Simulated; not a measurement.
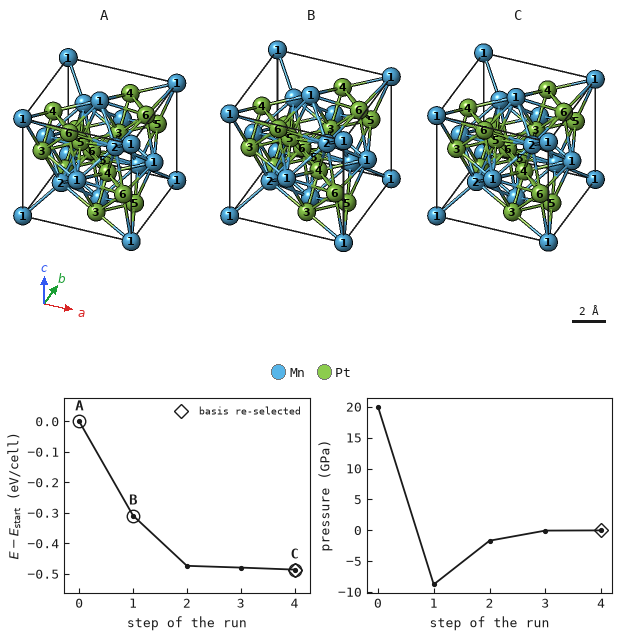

Frames of a relaxation of solid MnPt$_{2}$ (built on the cubic Laves (C15)_227 type) (coarse preliminary run), marked on the history of the run. A ball-and-stick model of the conventional cell (4 times the calculation's cell), seen from a free direction. Lengths and directions refer to the drawn axes.

Case: cubic Laves (C15) type (Fd-3m, No. 227).

Method: DFT r2SCAN, scalar-relativistic, plane waves, PAW.

The input:
```yaml
crystal:
  lattice:
    - [0.0, 3.5952366296, 3.5952366296]
    - [3.5952366296, 0.0, 3.5952366296]
    - [3.5952366296, 3.5952366296, 0.0]
  atoms:
    - { symbol: Mn, position: [0.0, 0.0, 0.0], spin: 4.88 }
    - { symbol: Mn, position: [0.25, 0.25, 0.25], spin: 4.88 }
    - { symbol: Pt, position: [0.625, 0.625, 0.625], spin: 0.23 }
    - { symbol: Pt, position: [0.125, 0.625, 0.625], spin: 0.23 }
    - { symbol: Pt, position: [0.625, 0.625, 0.125], spin: 0.23 }
    - { symbol: Pt, position: [0.625, 0.125, 0.625], spin: 0.23 }
basis:
  ecutwfc: 500
kpoints:
  mp_grid: { grid: [4, 4, 4] }
hamiltonian:
  xc: r2scan
scf:
  occupations: { method: gaussian, width: 0.1 }
  lower_state_search: "off"
output:
  forces: true
  stress: true
  eigenvalues: true
  populations: true
magnetization:
  spin_polarized: true
relax:
  adjacent_minimum: "off"
  f_tol: 0.04
  max_steps: 70
  cell: { stress_tol: 0.4 }
```

Launched with:
```bash
dft run input.yaml --threads 1 --pin off --max-ram 3072MiB --backend cpu --events-out ev --progress --plain --runs-dir out
```

What happens along the run?

No atom moves by more than 0.005 Å relative to the cell. The drawn cell changes as follows: a = b = c 7.190 → 7.404 Å (+3.0 %); the volume changes by +9.2 %. Among the contacts that change: Mn1–Mn2 3.114 → 3.206 Å, Mn1–Pt3 2.981 → 3.070 Å, Pt3–Pt4 2.542 → 2.618 Å. The space group stays Fd-3m (No. 227). Over 3 accepted moves (4 points after the start) the energy falls by 0.486 eV per cell of the calculation. All forces vanish by symmetry, so only the cell relaxes. Pressure: 20.03 GPa at the start and −0.02 GPa at the end. The SCF was repeated once at an unchanged geometry on a basis and grid sized afresh for the cell, which shifted the energy by 6.7 meV per cell of the calculation at most. From step 0 to 1: volume +15.3 %, energy −0.309 eV per cell of the calculation. From step 1 to 4: volume −5.3 %, energy −0.177 eV per cell of the calculation.

| step | E − E(0), meV/atom | pressure, GPa | volume, Å³/atom | note |
| --- | --- | --- | --- | --- |
| 0 | 0.00 | 20.03 | 15.490 |  |
| 1 | -51.45 | -8.78 | 17.868 |  |
| 2 | -78.90 | -1.69 | 17.070 |  |
| 3 | -79.86 | -0.05 | 16.913 |  |
| 4 | -80.97 | -0.02 | 16.913 | same geometry, new basis |

The r2SCAN cell relaxation behind this (6 atoms in its input) needed 1.9 min on one thread of Arm Neoverse V2, with a peak memory of 0.73 GiB. The host was shared with other jobs. The program was a development build.
